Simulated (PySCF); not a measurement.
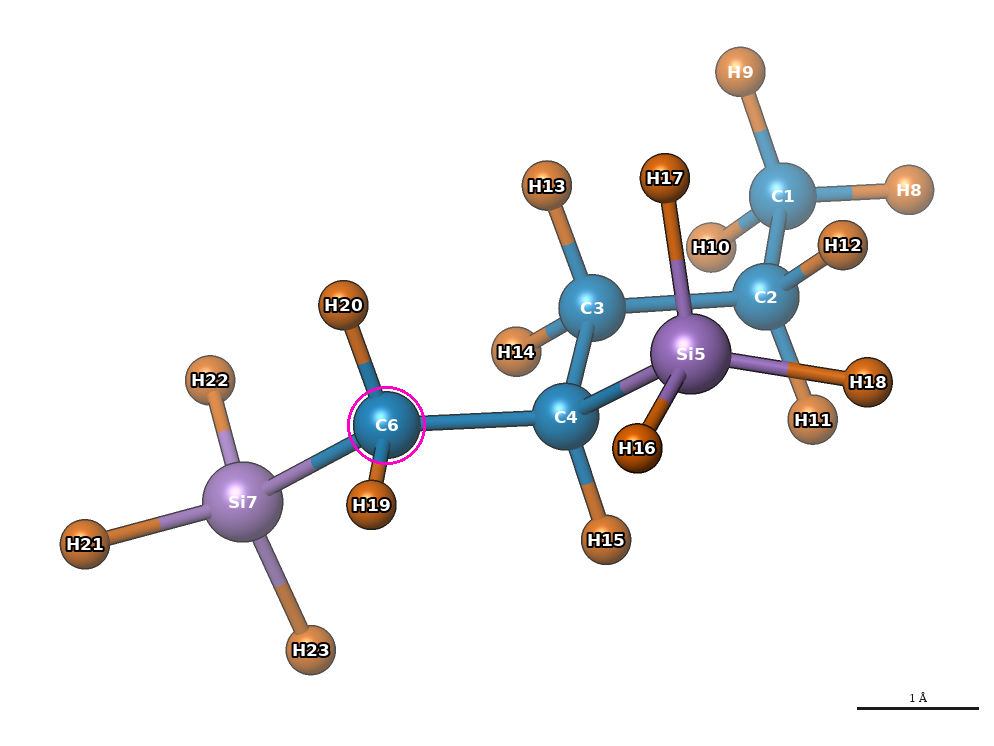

Orthographic view. Distant atoms are faded towards the background colour. The computed structure is the end point of a PBE0-D3(BJ)/def2-SVP optimisation. No frequency run is at hand to confirm it as a minimum.

> Name the neighbours of the circled atom.

The circled atom is C6; it is bonded to C4, Si7, H19, H20.

> Of C3 and C4, which is nearer the viewer?

C4; the bond to C3 points away from the viewer, so it looks shorter than its 1.53 Å.

> What is the shortest path along bonds from the circled atom to H18?

C6–C4–Si5–H18, 3 bonds; through space the two are 4.10 Å apart.

> Which atom is nearest the viewer?

H16, 3.4 Å in front of the mean position.

The PBE0-D3(BJ)/def2-SVP geometry optimisation behind this (23 atoms in its input) needed 8.5 min of wall time on one thread of Intel Xeon at 2.5 GHz, with a peak memory of 0.87 GiB. The host was shared with other jobs, which can slow a run.
